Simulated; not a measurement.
# Al3Ag4: from a guess to a relaxed structure

Aim: relax a trial structure of Al3Ag4 and see where it ends.

Program: an electronic-structure code. Level of theory: DFT PBE, scalar-relativistic, plane waves, PAW. These are calculated values, not measurements.

### 1 The structure to begin with

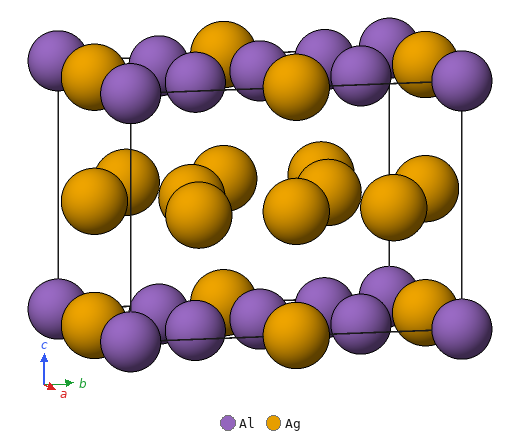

The starting structure, seen slightly off an axis (aluminium purple, silver amber). Atoms on the faces are drawn again on the opposite ones. The cell drawn here is the conventional one.

Coordinates:

```
Al Ag
1.0
     3.02863   -4.02259    0.00000
     3.02863    4.02259    0.00000
     0.00000    0.00000    5.84073
Al Ag
3 4
Direct
  0.00000 0.50000 0.00000
  0.50000 0.00000 0.00000
  0.00000 0.00000 0.00000
  0.79435 0.20565 0.50000
  0.20565 0.79435 0.50000
  0.50000 0.50000 0.50000
  0.50000 0.50000 0.00000
```

A structure generator made this guess: random cell by space group and Wyckoff sites (Cmmm, No. 65). Lengths come from tabulated atomic sizes and are only a guess.

### 2 The guess as it stands, on a coarse mesh

input.yaml reads:

```yaml
crystal:
  lattice:
    - [3.02863347, -4.02259202, 0.0]
    - [3.02863347, 4.02259202, 0.0]
    - [0.0, 0.0, 5.84073346]
  atoms:
    - { symbol: Al, position: [0.0, 0.5, 0.0] }
    - { symbol: Al, position: [0.5, 0.0, 0.0] }
    - { symbol: Al, position: [0.0, 0.0, 0.0] }
    - { symbol: Ag, position: [0.79434631, 0.20565369, 0.5] }
    - { symbol: Ag, position: [0.20565369, 0.79434631, 0.5] }
    - { symbol: Ag, position: [0.5, 0.5, 0.5] }
    - { symbol: Ag, position: [0.5, 0.5, 0.0] }
basis:
  ecutwfc: 420
kpoints:
  mp_grid: { grid: [4, 4, 4] }
hamiltonian:
  xc: pbe
scf:
  occupations: { method: gaussian, width: 0.1 }
  lower_state_search: "off"
output:
  forces: true
  stress: true
  eigenvalues: true
```

Run with:

```console
$ dft run input.yaml --threads 1 --pin off --max-ram 2560MiB --backend cpu --events-out ev --progress --plain --runs-dir out
```

The log of the run (excerpt; [...] marks lines left out):

```text
Warning: RAYON_NUM_THREADS=1 ignored (pool sized by the plan → 1); use --threads N
[...]
Pseudopotentials: kind: paw
Pseudopotential: Al, paw, valence charge 3, recommended cutoff 420 eV (normal), Al.paw
Pseudopotential: Ag, paw, valence charge 19, recommended cutoff 420 eV (normal), Ag.paw
Functional definition: PBE
[...]
Crystal: 7 atoms, lattice volume = 142.315 Å³
Basis set: ecut = 420 eV, 2793 PW (Γ), exchange–correlation on 72×72×80 points (8 copies of the dense FFT grid, shifted against one another)
Bands: 51, of which v1, the nominal top of the filled ones, is band 43 counted from 1 (42 counted from 0)
Symmetry: 8 space group operations
Space group: Cmmm (ITA 65), of the structure as read, at distance tolerance 5.2e-5 Å
[...]
Free energy (F): -31971.257556 eV
[...]
E sigma→0 (E₀):  -31971.249729 eV
Entropy (-TS):   -0.015655 eV (-2.236 meV/atom)
Fermi energy:    10.463098 eV
[...]
--- Forces (eV/Å), atoms counted from 1 ---
  atom   1  Al     0.00000000     0.00000000     0.00000000
  atom   2  Al     0.00000000     0.00000000     0.00000000
  atom   3  Al     0.00000000     0.00000000     0.00000000
  atom   4  Ag     0.00000000    -3.39457967     0.00000000
  atom   5  Ag     0.00000000     3.39457967     0.00000000
  atom   6  Ag    -0.00000000     0.00000000     0.00000000
  atom   7  Ag     0.00000000     0.00000000     0.00000000
[...]
--- Stress (GPa, compression-positive) ---
       -2.876653       0.000000       0.000000
        0.000000      26.970511       0.000000
        0.000000       0.000000      -9.057984
  P = ⅓ Tr σ = 5.0120 GPa (50.120 kbar)
--- Band table (eV; the first three rows and the last of 21) ---
[...]
```

Run time: 5.4 s. Hardware: 1 thread of Intel Xeon at 2.80GHz (Skylake/Cascade Lake), shared host; peak memory 0.48 GiB.

From the probe: pressure 5.0 GPa, largest force 3.39 eV/Å, gap on this mesh none (metal). A guess like this is first relaxed loosely on the coarse mesh.

(Part 1 of 3 ends here.)
